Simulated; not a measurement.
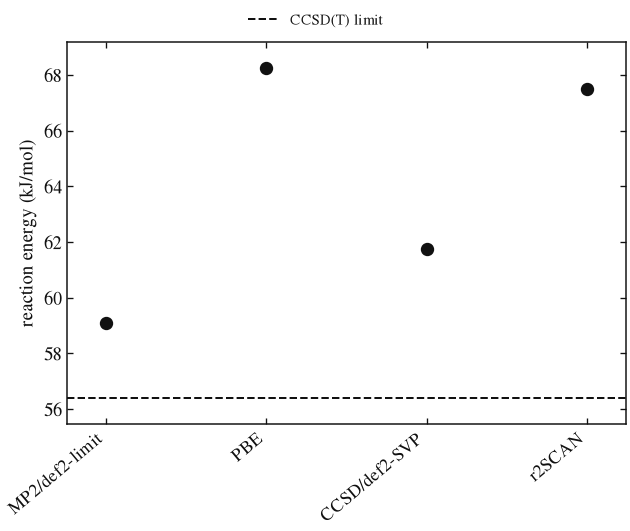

Electronic reaction energy of BN₂H₄Cl (NB(N)Cl) + TiH₂O₂F₂ ([OH][Ti]([OH])([F])[F]) → BNH₂ClF (NB(F)Cl) + TiNH₄O₂F ([NH2][Ti]([OH])([OH])[F]) (SMILES in brackets) at several levels (functionals in def2-TZVPP unless a basis is named), isolated molecules at PBE0-D4 triple-zeta geometries, minima by their frequencies, no zero-point or thermal terms. The line is frozen-core CCSD(T) at the basis limit (MP2 extrapolated from triple and quadruple zeta, plus CCSD(T) less MP2 in a smaller set). The distance of CCSD/def2-SVP to the limit includes basis error.

**Which level comes closest to the line (CCSD(T) limit), and which misses most?**

Closest MP2/def2-limit (59.1 kJ/mol), against 56.4 kJ/mol; farthest PBE (68.2 kJ/mol).

**Give the values.**

```
         level  kJ/mol  less CCSD(T) limit
MP2/def2-limit    59.1                 2.7
           PBE    68.2                11.8
 CCSD/def2-SVP    61.7                 5.3
        r2SCAN    67.5                11.1
 CCSD(T) limit    56.4                 0.0
```

Note: no scalar relativity up to krypton; outer-core shells are correlated without core-valence functions, which makes the correlated values less sure.
